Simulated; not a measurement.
# Na6N: a trial structure relaxed

Aim: relax a trial structure of Na6N and see where it ends.

Computed with an electronic-structure code (DFT PBE, scalar-relativistic, plane waves, PAW, unless a step's input says otherwise).

### 1 The structure to begin with

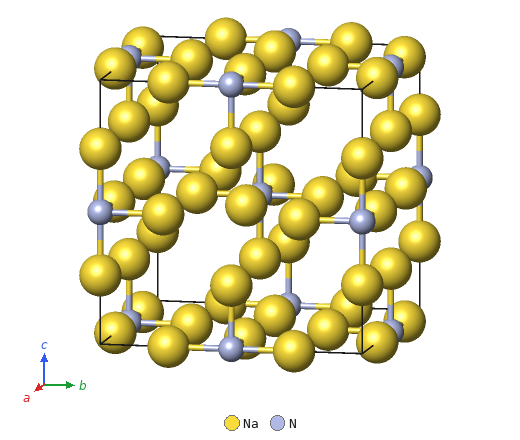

Start, viewed slightly off an axis; sodium yellow, nitrogen light blue. The cell drawn here is the conventional one.

As a file:

```xyz
7
Lattice="0.0000 4.1219 4.1219 4.1219 0.0000 4.1219 4.1219 4.1219 0.0000" Properties=species:S:1:pos:R:3 pbc="T T T"
Na    2.1475    4.1219    4.1219
Na    6.0962    4.1219    4.1219
Na    4.1219    2.1475    4.1219
Na    4.1219    6.0962    4.1219
Na    4.1219    4.1219    2.1475
Na    4.1219    4.1219    6.0962
N     4.1219    4.1219    4.1219
```

A structure generator made this guess: random cell by space group and Wyckoff sites (Fm-3m, No. 225). Lengths come from tabulated atomic sizes and are only a guess.

### 2 A first look at the guess

The input, input.yaml:

```yaml
crystal:
  lattice:
    - [0.0, 4.12189552, 4.12189552]
    - [4.12189552, 0.0, 4.12189552]
    - [4.12189552, 4.12189552, 0.0]
  atoms:
    - { symbol: Na, position: [0.73949562, 0.26050438, 0.26050438] }
    - { symbol: Na, position: [0.26050438, 0.73949562, 0.73949562] }
    - { symbol: Na, position: [0.26050438, 0.73949562, 0.26050438] }
    - { symbol: Na, position: [0.73949562, 0.26050438, 0.73949562] }
    - { symbol: Na, position: [0.26050438, 0.26050438, 0.73949562] }
    - { symbol: Na, position: [0.73949562, 0.73949562, 0.26050438] }
    - { symbol: "N", position: [0.5, 0.5, 0.5] }
basis:
  ecutwfc: 420
kpoints:
  mp_grid: { grid: [4, 4, 4] }
hamiltonian:
  xc: pbe
scf:
  occupations: { method: gaussian, width: 0.1 }
  lower_state_search: "off"
output:
  forces: true
  stress: true
  eigenvalues: true
```

Launch:

```
$ dft run input.yaml --threads 1 --pin off --max-ram 2048MiB --backend cpu --events-out ev --progress --plain --runs-dir out
```

Log, cut to the lines that bear on the results:

```text
[...]
SCF converged after 8 iterations
Free energy (F): -9297.231792 eV
[...]
E sigma→0 (E₀):  -9297.226181 eV
Entropy (-TS):   -0.011223 eV (-1.603 meV/atom)
Fermi energy:    4.601773 eV
[...]
--- Forces (eV/Å), atoms counted from 1 ---
  atom   1  Na    -2.48775991     0.00000000     0.00000000
  atom   2  Na     2.48775991    -0.00000000    -0.00000000
  atom   3  Na    -0.00000000    -2.48775991     0.00000000
  atom   4  Na    -0.00000000     2.48775991    -0.00000000
  atom   5  Na     0.00000000     0.00000000    -2.48775991
  atom   6  Na     0.00000000     0.00000000     2.48775991
  atom   7  N      0.00000000    -0.00000000     0.00000000
[...]
--- Stress (GPa, compression-positive) ---
       20.063799       0.000000       0.000000
        0.000000      20.063799       0.000000
        0.000000       0.000000      20.063799
  P = ⅓ Tr σ = 20.0638 GPa (200.638 kbar)
--- Band table (eV; the first three rows and the last of 8) ---
[...]
```

It took 2.3 s on 1 thread of Arm Neoverse V1, shared host; peak memory 0.34 GiB.

Read-out: pressure 20.1 GPa, largest force 2.49 eV/Å, gap on this mesh none (metal). A guess like this is first relaxed loosely on the coarse mesh.

(Part 1 of 3 ends here.)
